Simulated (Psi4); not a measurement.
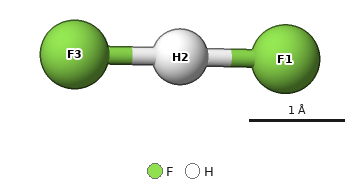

*The input geometry (ball-and-stick view, seen at a tilt; atoms are numbered from 1 in the order of the input).*

## Single-point calculation, with input and output: HF₂ (charge −1)

HF₂, charge −1, SMILES F[H-]F, computed with BP86/cc-pVDZ, RKS (Psi4 1.11).

The geometry comes from this level: PBE0-D4/def2-TZVPD.

Input (calc.in):
```
memory 1600 MB

molecule system {
  -1 1
  F     -0.973200     0.344400    -0.491000
  H      0.000000     0.000000     0.000000
  F      0.973200    -0.344400     0.491000
  symmetry c1
}

set {
  puream true
  scf_type pk
  dft_radial_points 50
  dft_spherical_points 194
}

energy("bp86/cc-pVDZ")
```

Run on 1 thread of Intel Xeon (Sapphire Rapids), 128 GiB of memory available, shared host.

Launch command:
```bash
psi4 calc.in calc.out -n 1
```

The program's output:
```
Psi4 1.11 release

   => Loading Basis Set <=

    Name: CC-PVDZ
    Role: ORBITAL
    Keyword: BASIS

         ---------------------------------------------------------
                                   SCF
                              RKS Reference
                        1 Threads,   1525 MiB Core
         ---------------------------------------------------------

  ==> Geometry <==

    Molecular point group: c1
    Full point group: D_inf_h

    Geometry (in Angstrom), charge = -1, multiplicity = 1:

       Center              X                  Y                   Z               Mass
    ------------   -----------------  -----------------  -----------------  -----------------
         F           -1.143158169284     0.000000000000    -0.000000000000    18.998403162730
         H            0.000000000000     0.000000000000     0.000000000000     1.007825032230
         F            1.143158169284    -0.000000000000     0.000000000000    18.998403162730

  Running in c1 symmetry.

  Rotational constants: A = ************  B =      0.33950  C =      0.33950 [cm^-1]
  Rotational constants: A = ************  B =  10177.88303  C =  10177.88303 [MHz]
  Nuclear repulsion =   27.080125616906713

  Charge       = -1
  Multiplicity = 1
  Electrons    = 20
  Nalpha       = 10
  Nbeta        = 10

  ==> Algorithm <==

  SCF Algorithm Type is PK.
  DIIS enabled.
  MOM disabled.
  Fractional occupation disabled.
  Guess Type is SAD.
  Energy threshold   = 1.00e-06
  Density threshold  = 1.00e-06
  Integral threshold = 1.00e-12

  ==> Primary Basis <==

  Basis Set: CC-PVDZ
    Blend: CC-PVDZ
    Number of shells: 15
    Number of basis functions: 33
    Number of Cartesian functions: 35
    Spherical Harmonics?: true
    Max angular momentum: 2

  ==> DFT Potential <==

   => LibXC <=

    Version 7.1.2

   => Composite Functional: BP86 <=

    BP86 GGA Exchange-Correlation Functional

    Deriv               =              1
    GGA                 =           TRUE
    Meta                =          FALSE

    Exchange Hybrid     =          FALSE
    MP2 Hybrid          =          FALSE

   => Exchange Functionals <=

    1.0000     XC_GGA_X_B88

   => Correlation Functionals <=

    1.0000     XC_GGA_C_P86

   => LibXC Density Thresholds  <==

    XC_GGA_C_P86:  1.00E-15
    XC_GGA_X_B88:  1.00E-15

   => Molecular Quadrature <=

    Radial Scheme          =       TREUTLER
    Pruning Scheme         =           NONE
    Nuclear Scheme         =       TREUTLER

    Blocking Scheme        =         OCTREE
    BS radius alpha        =              1
    Pruning alpha          =              1
    Radial Points          =             50
    Spherical Points       =            194
    Total Points           =          28942
    Total Blocks           =            282
    Max Points             =            255
    Max Functions          =             33
    Weights Tolerance      =       1.00E-15

  ==> Integral Setup <==

  Using in-core PK algorithm.
   Calculation information:
      Number of atoms:                   3
      Number of AO shells:              15
      Number of primitives:             49
      Number of atomic orbitals:        35
      Number of basis functions:        33

      Integral cutoff                 1.00e-12
      Number of threads:                 1

  Performing in-core PK
  Using 315282 doubles for integral storage.
  We computed 7219 shell quartets total.
  Whereas there are 7260 unique shell quartets.

  ==> DiskJK: Disk-Based J/K Matrices <==

    J tasked:                  Yes
    K tasked:                   No
    wK tasked:                  No
    Memory [MiB]:             1117
    Schwarz Cutoff:          1E-12

  Cached 100.0% of DFT collocation blocks in 0.026 [GiB].

  Minimum eigenvalue in the overlap matrix is 6.3050268923E-02.
  Reciprocal condition number of the overlap matrix is 2.1029575844E-02.
    Using symmetric orthogonalization.

  ==> Pre-Iterations <==

  SCF Guess: Superposition of Atomic Densities via on-the-fly atomic UHF (no occupation information).

   -------------------------
    Irrep   Nso     Nmo
   -------------------------
     A         33      33
   -------------------------
    Total      33      33
   -------------------------

  ==> Iterations <==

                        Total Energy        Delta E     RMS |[F,P]|

   @RKS iter SAD:  -199.86898446944662   -1.99869e+02   0.00000e+00
   @RKS iter   1:  -200.16364111481869   -2.94657e-01   2.11344e-02 ADIIS/DIIS
   @RKS iter   2:  -200.03596866906943    1.27672e-01   2.93985e-02 ADIIS/DIIS
   @RKS iter   3:  -200.30830357346716   -2.72335e-01   1.19820e-03 ADIIS/DIIS
   @RKS iter   4:  -200.30876094500823   -4.57372e-04   9.64117e-05 DIIS
   @RKS iter   5:  -200.30876387062415   -2.92562e-06   1.30187e-05 DIIS
   @RKS iter   6:  -200.30876392749047   -5.68663e-08   6.55923e-07 DIIS
  Energy and wave function converged.

  ==> Post-Iterations <==

   Electrons on quadrature grid:
      Ntotal   =   20.0000058339 ; deviation = 5.834e-06

    Orbital Energies [Eh]
    ---------------------

    Doubly Occupied:

       1A    -23.877464     2A    -23.877403     3A     -0.685083
       4A     -0.639057     5A     -0.105634     6A      0.035454
       7A      0.035454     8A      0.049409     9A      0.055915
      10A      0.055915

    Virtual:

      11A      0.440824    12A      0.813719    13A      1.289975
      14A      1.289975    15A      1.419372    16A      1.454550
      17A      1.454550    18A      1.465927    19A      1.711005
      20A      1.711005    21A      1.892338    22A      2.366802
      23A      2.545433    24A      3.836165    25A      3.836165
      26A      3.859275    27A      3.859286    28A      3.859289
      29A      3.859299    30A      4.085159    31A      4.085159
      32A      4.286963    33A      5.060319

    Final Occupation by Irrep:
              A
    DOCC [    10 ]
    NA   [    10 ]
    NB   [    10 ]

  @RKS Final Energy:  -200.30876392749047

   => Energetics <=

    Nuclear Repulsion Energy =             27.0801256169067130
    One-Electron Energy =                -341.3644708445706328
    Two-Electron Energy =                 135.6746897050416010
    DFT Exchange-Correlation Energy =     -21.6991084048681202
    Empirical Dispersion Energy =           0.0000000000000000
    VV10 Nonlocal Energy =                  0.0000000000000000
    Total Energy =                       -200.3087639274904745

Computation Completed

Properties will be evaluated at   0.000000,   0.000000,   0.000000 [a0]

Properties computed using the SCF density matrix

 Multipole Moments:

 ------------------------------------------------------------------------------------
     Multipole            Electronic (a.u.)      Nuclear  (a.u.)        Total (a.u.)
 ------------------------------------------------------------------------------------

 L = 1.  Multiply by 2.5417464519 to convert [e a0] to [Debye]
 Dipole X            :          0.0000000            0.0000000            0.0000000
 Dipole Y            :         -0.0000000            0.0000000           -0.0000000
 Dipole Z            :          0.0000000            0.0000000            0.0000000
 Magnitude           :                                                    0.0000000

 ------------------------------------------------------------------------------------

	total time  =          1 seconds =       0.02 minutes

    Psi4 run time: 0:00:01.21
```

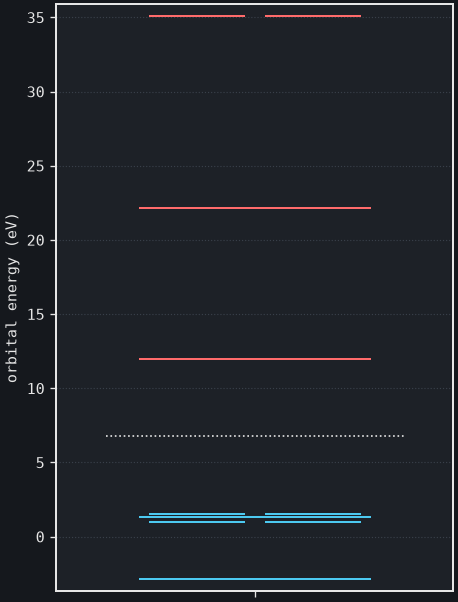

*Orbital energies near the frontier; the dotted line parts filled from empty levels, and levels within 0.02 eV of each other stand side by side.*

Highest filled 1.52 eV, lowest empty 12.00 eV, 10.48 eV apart.

Summary:

- outcome: converged
- total energy: −200.308764 hartree
- basis functions: 33
- HOMO: 1.52 eV
- LUMO: 12.00 eV
- wall time: 2.4 s
- peak memory: 0.24 GiB

Notes:

Also noted for this run: unbound anion.
